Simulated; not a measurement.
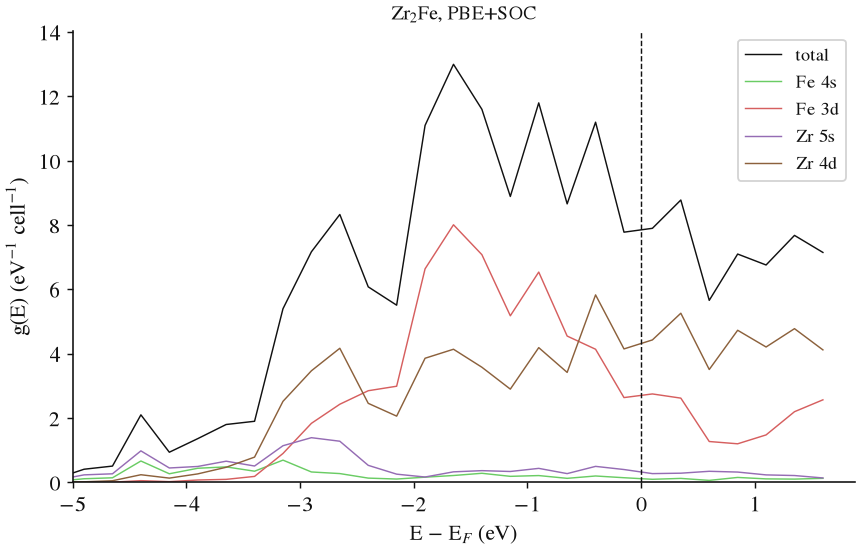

Density of states. Energies are counted from the Fermi level. The partial curves are projected on Löwdin-orthogonalised atomic shells.

The material is Zr₂Fe, space group I4/mcm, 6 atoms in the cell, a structure borrowed from another compound; a = 5.28 Å, b = 5.28 Å, c = 5.28 Å, α = 105.85°, β = 105.85°, γ = 116.97°.

Computed with an electronic-structure code: DFT with PBE, PAW plane waves, spin-orbit coupling, 4×4×4 k mesh.

### What is the density of states at the Fermi level?

It is a metal. The density of states at the Fermi level is about 7.8 per eV and cell (mean within 0.25 eV), or 1.3 per atom.

### What carries the states at the Fermi level?

By projected weight, the states within 0.3 eV of the Fermi level are Zr 4d (55 %) and Fe 3d (35 %).

The run is magnetic, with a net spin moment of 0.5 μB a cell, so time reversal doesn't pair the spinor levels. The structure was built from a prototype or by substitution, so it need not be a known phase. The atoms aren't at rest in this cell (largest force 0.4 eV/Å), so the relaxed material can differ. Some starting moments didn't survive the run.

Run time: the run behind this (6 atoms in its input) took 4.5 min on 2 threads (processor not recorded). The program was a development build.
